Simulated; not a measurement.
## TiC/MgO/Ag: the effect of an inserted layer

Aim: how does a layer inserted at one face change the conductance of TiC/MgO/Ag? The lower electrode is TiC rock salt(001), the upper one Ag fcc(001); the barrier is MgO rock salt(001) (non-polar). In the first transport cell, after relaxation, the nearest pair of electrode and barrier is C–Mg at 2.27 Å, along the normal, at the lower face and Ag–O at 2.64 Å, along the normal, at the upper one. Added layers are forced onto the same net, whatever their own spacing. All share a net of side 3.005 Å, which strains the lower electrode by -1.8 %, the upper one by +2.4 % and the barrier by +0.0 %, against typed lattice constants near PBE's. The first steps treat the bulk electrodes alone.

Method: PBE DFT, plane waves, PAW files, in the first sound run; inputs show where later runs differ.

**1. Starting point**

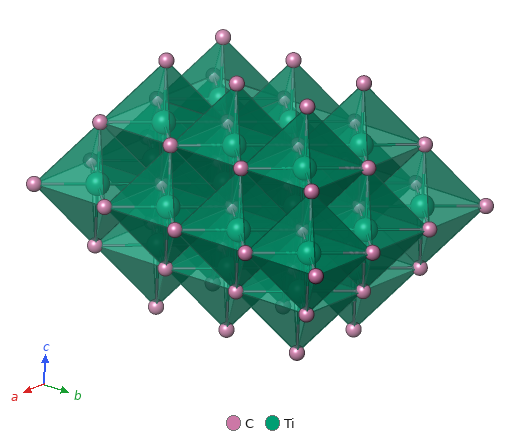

The cell as given, from a free direction (carbon pink, titanium teal). 2×3×1 cells are drawn. Some periodic images of atoms are drawn too.

**2. Layer spacing of the electrode, 4 atoms, electrode TiC rock salt(001)**

The electrode is held to the junction's net and relaxed along the normal; its spacing is used for the ideal lead layers.

The input, input.yaml:

```yaml
crystal:
  lattice:
    - [3.005, 0.0, 0.0]
    - [0.0, 3.005, 0.0]
    - [0.0, 0.0, 4.3862017715]
  atoms:
    - { symbol: C, position: [0.0, 0.0, 0.0] }
    - { symbol: Ti, position: [0.5, 0.5, 0.0] }
    - { symbol: C, position: [0.5, 0.5, 0.5] }
    - { symbol: Ti, position: [0.0, 0.0, 0.5] }
kpoints:
  mp_grid: { grid: [12, 12, 7] }
scf:
  occupations: { method: fermi_dirac, width: 0.1 }
  max_iter: 150
hamiltonian:
  xc: pbe
relax:
  f_tol: 0.01
  max_steps: 40
  cell: { fix: [a, b, angles] }
```

Started as:

```
> dft run input.yaml --threads 4 --pin off --max-ram 12288MiB --backend cpu --events-out ev --progress --plain --runs-dir out
```

Numbers of over 12 decimals in the logs are rounded to 6 here.

The program printed:

```text
Engine: dft, aarch64-unknown-linux-gnu
Pseudopotentials: kind: paw
Pseudopotential: C, paw, valence charge 4, recommended cutoff 420 eV (normal), C.paw
Pseudopotential: Ti, paw, valence charge 12, recommended cutoff 420 eV (normal), Ti.paw
Functional definition: PBE
  parameter kappa = 0.804
  parameter beta = 0.066725
  exchange = pbe_x(kappa = kappa, mu = beta*pi^2/3)
  correlation = pbe_c(beta = beta)
Crystal: 4 atoms, lattice volume = 39.608 Å³
Basis set: ecut = 420 eV, 767 PW (Γ), exchange–correlation on 48×48×60 points (8 copies of the dense FFT grid, shifted against one another)
Bands: 20, of which v1, the nominal top of the filled ones, is band 16 counted from 1 (15 counted from 0)
Symmetry: 32 space group operations
Space group: I4/mmm (ITA 139), of the structure as read, at distance tolerance 3.4e-5 Å
k-points: 112 of 1008
Non-local potential: C, projectors of the file, l = 0: 2, l = 1: 2, l = 2: 1
Non-local potential: Ti, projectors of the file, l = 0: 3, l = 1: 2, l = 2: 3, l = 3: 1
PAW form: soft (Blöchl's): semilocal exchange-correlation on the pseudo side does not see the compensation charge
PAW one-centre angular grid: C, 110 points (default); XC on 64 Gauss nodes
PAW one-centre angular grid: Ti, 590 points (default); XC on 64 Gauss nodes
Initial density: superposition of atomic densities (neutral atoms: chi_scale 0, normalization atom), corrected by the library's trained network
Initial wavefunctions: pseudopotential atomic-orbital guess
Functional: x = pbe(κ = 0.804, μ = 0.219515), c = pbe(β = 0.066725)
SCF iter   1: F=—  HF=-5504.497871 eV  |F-HF|=—  |Δ(HF+E_count)|=         —  Δρ=3.89e-3  dr2=4.56e-3  ethr=1.77e-3  ⟨swp⟩=4.6  Hψ=8518  notcnv=0
preconditioner: auto → Kerker (q_TF=auto, 2.633 Å⁻¹)  [metal: Δε(μ)=0.078 eV  Ē_g=6.884 eV  σ=0.100 eV  W_gap=0.19  n_scr=14 (ndim 8)  ℏωp=23.6 eV  f_vac=0.000  D(μ)=0.51/eV (n_scr^D=2)]
SCF iter   2: F=—  HF=-5504.497070 eV  |F-HF|=—  |Δ(HF+E_count)|=   8.02e-4  Δρ=1.83e-3  dr2=7.24e-4  ethr=1.42e-5  ⟨swp⟩=1.5  Hψ=3287  notcnv=0
SCF iter   3: F=—  HF=-5504.497066 eV  |F-HF|=—  |Δ(HF+E_count)|=   3.17e-6  Δρ=5.58e-4  dr2=7.77e-5  ethr=2.26e-6  ⟨swp⟩=2.0  Hψ=2574  notcnv=0
SCF iter   4: F=—  HF=-5504.497047 eV  |F-HF|=—  |Δ(HF+E_count)|=   1.95e-5  Δρ=9.18e-5  dr2=2.10e-6  ethr=2.43e-7  ⟨swp⟩=2.7  Hψ=3223  notcnv=0
iter 5 did not close the SCF: its close was put off for the readings that it lacked (scf_convergence_deferred on its scf_iter line)
SCF iter   5: F=-5504.497048 eV  HF=-5504.497048 eV  |F-HF|=2.16e-8  |Δ(HF+E_count)|=   5.94e-7  Δρ=1.49e-5  dr2=4.46e-8  ethr=6.56e-9  ⟨swp⟩=2.5  Hψ=3022  notcnv=0
SCF iter   6: F=-5504.497048 eV  HF=-5504.497048 eV  |F-HF|=7.92e-10  |Δ(HF+E_count)|=   2.92e-8  Δρ=2.15e-6  dr2=6.60e-10  ethr=1.39e-10  ⟨swp⟩=2.0  Hψ=6953  notcnv=0
SCF 1 converged in 6 iterations: F = -5504.497048 eV  dr2 = 6.60e-10
  greatest PAW one-centre occupation: 0.999 electrons in one spin orbital (limit 2), on the Ti atom at site 3 (counted from 0), in its partial waves of l = 0
relax step   1: F+E_penalty+E_count = -5504.49704755 eV  Δ(F+E_penalty+E_count) = +0.000e0 eV  max|allowed force component| = 4.339e-29 eV/Å  Δτ_max = 0.0000 Å  P = +7.532 GPa  Ω = 39.608 Å³  fix = [a, b, alpha, beta, gamma]  reactions: a +11.993, b +11.993 GPa  (6 SCF iters, dr2 threshold 1.00e-7 eV, accepted)
Crystal: 4 atoms, lattice volume = 39.537 Å³
Initial density: handed on by an earlier stage of this run
Initial wavefunctions: those handed on with the density
iter 1 solved again at ethr=3.84e-7 eV; its pass at ethr=3.10e-3 eV (dr2=1.23e-4 eV) is discarded
SCF iter   1: F=—  HF=-5504.497646 eV  |F-HF|=—  |Δ(HF+E_count)|=         —  Δρ=5.68e-4  dr2=1.35e-4  ethr=3.84e-7  ⟨swp⟩=2.1  Hψ=12866  notcnv=0
preconditioner: auto → Kerker (q_TF=auto, 2.634 Å⁻¹)  [metal: Δε(μ)=0.093 eV  Ē_g=6.919 eV  σ=0.100 eV  W_gap=0.23  n_scr=14 (ndim 8)  ℏωp=23.6 eV  f_vac=0.000  D(μ)=0.50/eV (n_scr^D=2)]
SCF iter   2: F=—  HF=-5504.497602 eV  |F-HF|=—  |Δ(HF+E_count)|=   4.38e-5  Δρ=2.56e-4  dr2=2.53e-5  ethr=3.84e-7  ⟨swp⟩=2.0  Hψ=2755  notcnv=0
SCF iter   3: F=—  HF=-5504.497594 eV  |F-HF|=—  |Δ(HF+E_count)|=   8.34e-6  Δρ=6.86e-5  dr2=1.93e-6  ethr=7.90e-8  ⟨swp⟩=2.3  Hψ=2912  notcnv=0
iter 4 did not close the SCF: its close was put off for the readings that it lacked (scf_convergence_deferred on its scf_iter line)
SCF iter   4: F=-5504.497593 eV  HF=-5504.497593 eV  |F-HF|=1.75e-8  |Δ(HF+E_count)|=   6.12e-7  Δρ=1.54e-5  dr2=6.46e-8  ethr=6.02e-9  ⟨swp⟩=2.1  Hψ=3043  notcnv=0
iter 5 did not close the SCF: its close was put off for the readings that it lacked (scf_convergence_deferred on its scf_iter line)
SCF iter   5: F=-5504.497593 eV  HF=-5504.497593 eV  |F-HF|=4.27e-10  |Δ(HF+E_count)|=   1.40e-9  Δρ=3.96e-6  dr2=3.42e-9  ethr=2.02e-10  ⟨swp⟩=2.9  Hψ=4024  notcnv=0
SCF iter   6: F=-5504.497593 eV  HF=-5504.497593 eV  |F-HF|=2.09e-11  |Δ(HF+E_count)|=  5.32e-10  Δρ=3.91e-7  dr2=3.02e-11  ethr=1.07e-11  ⟨swp⟩=1.0  Hψ=6068  notcnv=0
SCF 2 converged in 6 iterations: F = -5504.497593 eV  dr2 = 3.02e-11
relax step   2: F+E_penalty+E_count = -5504.49759301 eV  Δ(F+E_penalty+E_count) = -5.455e-4 eV  max|allowed force component| = 3.624e-30 eV/Å  Δτ_max = 0.0000 Å  P = +7.981 GPa  Ω = 39.537 Å³  energy of the carried Pulay correction = +1.217e-4 eV  fix = [a, b, alpha, beta, gamma]  reactions: a +12.235, b +12.235 GPa  (6 SCF iters, dr2 threshold 4.00e-7 eV, accepted)
Crystal: 4 atoms, lattice volume = 39.494 Å³
iter 1 solved again at ethr=1.44e-7 eV; its pass at ethr=3.10e-3 eV (dr2=4.61e-5 eV) is discarded
SCF iter   1: F=—  HF=-5504.497767 eV  |F-HF|=—  |Δ(HF+E_count)|=         —  Δρ=3.48e-4  dr2=5.06e-5  ethr=1.44e-7  ⟨swp⟩=2.1  Hψ=12834  notcnv=0
preconditioner: auto → Kerker (q_TF=auto, 2.634 Å⁻¹)  [metal: Δε(μ)=0.086 eV  Ē_g=6.924 eV  σ=0.100 eV  W_gap=0.21  n_scr=14 (ndim 8)  ℏωp=23.6 eV  f_vac=0.000  D(μ)=0.50/eV (n_scr^D=2)]
SCF iter   2: F=—  HF=-5504.497740 eV  |F-HF|=—  |Δ(HF+E_count)|=   2.71e-5  Δρ=1.56e-4  dr2=9.40e-6  ethr=1.44e-7  ⟨swp⟩=2.0  Hψ=2761  notcnv=0
SCF iter   3: F=—  HF=-5504.497737 eV  |F-HF|=—  |Δ(HF+E_count)|=   3.09e-6  Δρ=4.21e-5  dr2=7.26e-7  ethr=2.94e-8  ⟨swp⟩=2.3  Hψ=2925  notcnv=0
iter 4 did not close the SCF: its close was put off for the readings that it lacked (scf_convergence_deferred on its scf_iter line)
SCF iter   4: F=-5504.497737 eV  HF=-5504.497737 eV  |F-HF|=6.47e-9  |Δ(HF+E_count)|=   2.30e-7  Δρ=9.44e-6  dr2=2.40e-8  ethr=2.27e-9  ⟨swp⟩=2.1  Hψ=3046  notcnv=0
iter 5 did not close the SCF: its close was put off for the readings that it lacked (scf_convergence_deferred on its scf_iter line)
SCF iter   5: F=-5504.497737 eV  HF=-5504.497737 eV  |F-HF|=1.41e-10  |Δ(HF+E_count)|=  4.30e-10  Δρ=2.43e-6  dr2=1.27e-9  ethr=7.51e-11  ⟨swp⟩=2.9  Hψ=4096  notcnv=0
SCF iter   6: F=-5504.497737 eV  HF=-5504.497737 eV  |F-HF|=9.09e-12  |Δ(HF+E_count)|=  2.06e-10  Δρ=2.40e-7  dr2=1.13e-11  ethr=3.98e-12  ⟨swp⟩=1.0  Hψ=6020  notcnv=0
SCF 3 converged in 6 iterations: F = -5504.497737 eV  dr2 = 1.13e-11
relax step   3: F+E_penalty+E_count = -5504.49773692 eV  Δ(F+E_penalty+E_count) = -1.439e-4 eV  max|allowed force component| = 4.536e-30 eV/Å  Δτ_max = 0.0000 Å  P = +8.258 GPa  Ω = 39.494 Å³  energy of the carried Pulay correction = +1.959e-4 eV  fix = [a, b, alpha, beta, gamma]  reactions: a +12.383, b +12.383 GPa  (6 SCF iters, dr2 threshold 4.00e-7 eV, accepted)
Initial wavefunctions: pseudopotential atomic-orbital guess (no wavefunctions were taken with the density)
iter 1 solved again at ethr=1.85e-9 eV; its pass at ethr=3.10e-3 eV (dr2=5.91e-7 eV) is discarded
SCF iter   1: F=—  HF=-5504.497543 eV  |F-HF|=—  |Δ(HF+E_count)|=         —  Δρ=1.42e-5  dr2=1.14e-8  ethr=1.85e-9  ⟨swp⟩=3.3  Hψ=15668  notcnv=0
preconditioner: auto → Kerker (q_TF=auto, 2.634 Å⁻¹)  [metal: Δε(μ)=0.084 eV  Ē_g=6.922 eV  σ=0.100 eV  W_gap=0.20  n_scr=14 (ndim 8)  ℏωp=23.6 eV  f_vac=0.000  D(μ)=0.50/eV (n_scr^D=2)]
SCF iter   2: F=—  HF=-5504.497526 eV  |F-HF|=—  |Δ(HF+E_count)|=   1.64e-5  Δρ=9.03e-6  dr2=5.42e-9  ethr=3.55e-11  ⟨swp⟩=2.2  Hψ=4115  notcnv=0
SCF iter   3: F=—  HF=-5504.497526 eV  |F-HF|=—  |Δ(HF+E_count)|=   1.24e-8  Δρ=2.00e-6  dr2=1.23e-9  ethr=1.69e-11  ⟨swp⟩=2.0  Hψ=3152  notcnv=0
SCF iter   4: F=—  HF=-5504.497526 eV  |F-HF|=—  |Δ(HF+E_count)|=  4.46e-11  Δρ=6.22e-7  dr2=9.01e-11  ethr=3.84e-12  ⟨swp⟩=2.1  Hψ=2841  notcnv=0
iter 5 did not close the SCF: its close was put off for the readings that it lacked (scf_convergence_deferred on its scf_iter line)
SCF iter   5: F=-5504.497526 eV  HF=-5504.497526 eV  |F-HF|=1.82e-12  |Δ(HF+E_count)|=  1.64e-11  Δρ=2.47e-7  dr2=9.77e-12  ethr=1.00e-12  ⟨swp⟩=1.0  Hψ=2241  notcnv=0
iter 6 did not close the SCF: its close was put off for the readings that it lacked (scf_convergence_deferred on its scf_iter line)
SCF iter   6: F=-5504.497526 eV  HF=-5504.497526 eV  |F-HF|=9.09e-13  |Δ(HF+E_count)|=  6.37e-12  Δρ=8.55e-8  dr2=1.06e-12  ethr=1.00e-12  ⟨swp⟩=1.0  Hψ=2240  notcnv=0
iter 7 did not close the SCF: its close was put off for the readings that it lacked (scf_convergence_deferred on its scf_iter line)
SCF iter   7: F=-5504.497526 eV  HF=-5504.497526 eV  |F-HF|=2.73e-12  |Δ(HF+E_count)|=  9.09e-13  Δρ=2.22e-8  dr2=7.99e-14  ethr=1.00e-12  ⟨swp⟩=1.0  Hψ=2240  notcnv=0
iter 8 did not close the SCF: its close was put off for the readings that it lacked (scf_convergence_deferred on its scf_iter line)
SCF iter   8: F=-5504.497526 eV  HF=-5504.497526 eV  |F-HF|=9.09e-13  |Δ(HF+E_count)|=  2.73e-12  Δρ=6.95e-9  dr2=1.03e-14  ethr=1.00e-12  ⟨swp⟩=1.0  Hψ=2240  notcnv=0
SCF iter   9: F=-5504.497526 eV  HF=-5504.497526 eV  |F-HF|=0.00e0  |Δ(HF+E_count)|=  9.09e-13  Δρ=1.59e-9  dr2=2.19e-16  ethr=1.00e-12  ⟨swp⟩=1.2  Hψ=4972  notcnv=0
SCF 4 converged in 9 iterations: F = -5504.497526 eV  dr2 = 2.19e-16
relax step   4: F+E_penalty+E_count = -5504.49752632 eV  Δ(F+E_penalty+E_count) = +2.106e-4 eV  max|allowed force component| = 6.903e-30 eV/Å  Δτ_max = 0.0000 Å  P = +8.252 GPa  Ω = 39.494 Å³  fix = [a, b, alpha, beta, gamma]  reactions: a +12.379, b +12.379 GPa  stress off target by 1.14e-3 GPa on what of the cell is left free  SCF on the basis re-selected at this cell (its energy is not comparable with the rows above)  (9 SCF iters)
basis re-selected at this cell: Δ(F+E_penalty+E_count) = +2.106e-4 eV, ΔP = -0.006 GPa vs the last step (what re-selecting the basis moved, of the pressure what is left beyond the Pulay correction that the steps carried, after the strain that the cell walked since its last selection, with what the two solves' SCF thresholds leave and, on support functions, any second-order correction that the steps lacked; it is no m [...]
SCF converged after 9 iterations
Free energy (F): -5504.497526 eV
Harris-Foulkes:  -5504.497526 eV  (|F-HF|=0.00e0)
Internal energy: -5504.479757 eV  (E = F + TS)
E sigma→0 (E₀):  -5504.488642 eV
Entropy (-TS):   -0.017769 eV (-4.442 meV/atom)
Fermi energy:    15.201183 eV
--- Per-component energies (eV) ---
  E_band       = -205.744414
  E_kinetic    = 728.432065
  E_local      = -1517.919658  (includes V_loc(G=0)·N_el)
  E_nonlocal   = 64.250918
  E_hartree    = 620.126433
  E_xc         = -295.920161
  E_vxc        = -369.653731  (∫ρ·V_xc dr)
  E_paw        = -2290.935697  (= ΣΔE_a)
  E_vpaw       = -351.107146  (= ΣTr[D̂ρ^β])
  E_aug_tail   = 0.000271  (compensation charges beyond the density's cutoff)
  E_ewald      = -2812.513928
  E_smearing   = -0.017769  (= −TS)
  E_closure    = 0.000000  (closes the sum)
  Σ components = -5504.497526   (vs F -5504.497526, Δ=0.00e0)
--- Forces (eV/Å), atoms counted from 1 ---
  atom   1  C      0.00000000    -0.00000000    -0.00000000
  atom   2  Ti    -0.00000000    -0.00000000    -0.00000000
  atom   3  C     -0.00000000     0.00000000     0.00000000
  atom   4  Ti    -0.00000000     0.00000000    -0.00000000
  max |Σ_I F_I| component: 2.29e-29 eV/Å
--- Stress (GPa, compression-positive) ---
       12.378705       0.000000      -0.000000
        0.000000      12.378705       0.000000
       -0.000000       0.000000      -0.001143
  P = ⅓ Tr σ = 8.2521 GPa (82.521 kbar)
--- Relaxed structure (3 steps of the walk, 3 accepted, 1 SCFs on fresh bases) ---
  F+E_penalty+E_count = -5504.49752632 eV   max|allowed force component| = 6.903e-30 eV/Å   (the final SCF, on the basis selected at the relaxed cell)
  cell:  # Å, volume = 39.4937 Å³
    - [3.005, 0, 0]
    - [0, 3.005, 0]
    - [0, 0, 4.373603]
  atoms:
    - { symbol: C, position: [0.0, 0, 0] }
    - { symbol: Ti, position: [0.5, 0.5, 0] }
    - { symbol: C, position: [0.5, 0.5, 0.500000] }
    - { symbol: Ti, position: [0, 0, 0.500000] }
```

The job ended after 5.5 s (4 threads of Arm Neoverse V1, shared host; peak memory 0.39 GiB; 20 s of CPU time).

Step by step:

```csv
step,energy less that of the first step (eV),largest force component (eV/Å),pressure (GPa),volume (Å³)
1,0.0000,0.0000,7.53,39.61
2,-0.0005,0.0000,7.98,39.54
3,-0.0007,0.0000,8.26,39.49
4*,-0.0005,0.0000,8.25,39.49
```

Relaxation steps marked * repeat the geometry before them on a plane-wave basis chosen anew for their cell, so energy and pressure can jump there.

The run keeps the 32 symmetry operations that it works with, so distortions that break them were not tested.

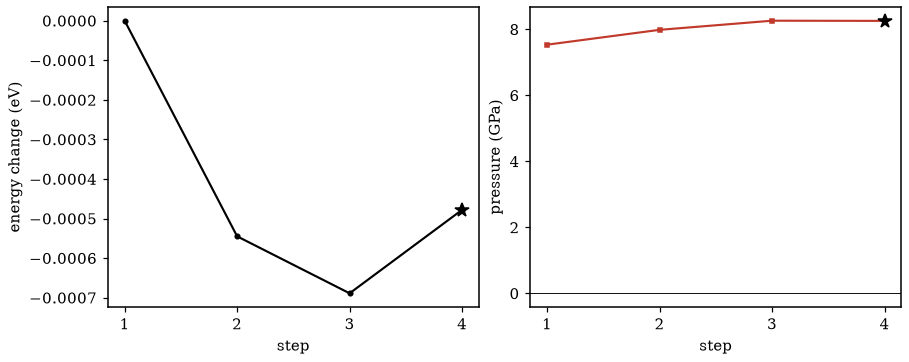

Energy and pressure along the relaxation. Stars mark steps on a basis chosen anew.

```csv
"conventional cell, symmetrised",before,after,change
a (Å),3.005,3.005,+0.0 %
b (Å),3.005,3.005,+0.0 %
c (Å),4.386,4.374,-0.3 %
volume (Å³/atom),9.90,9.87,-0.3 %
```

The relaxed structure:

```xyz
4
Lattice="3.0050 0.0000 0.0000 0.0000 3.0050 0.0000 0.0000 0.0000 4.3736" Properties=species:S:1:pos:R:3 pbc="T T T"
C     0.0000    0.0000    0.0000
Ti    1.5025    1.5025    0.0000
C     1.5025    1.5025    2.1868
Ti    0.0000    0.0000    2.1868
```

Numbers from this step:

```
free energy  : -5504.4975 eV
Fermi energy : 15.20 eV
pressure     : 8.252 GPa
```

The cell shrank by 0.3 % in volume.

(Continued in part 2 of 8.)

[Logs are printed without paths, hosts, clocks, repeated set-up lines and the standing remarks that a program may print on its own settings, such as how far it seeks lower states.]

[Hosts, paths, dates, database ids (printed as entryN), source tags and the programs' standing remarks are cut or masked in the printed files.]
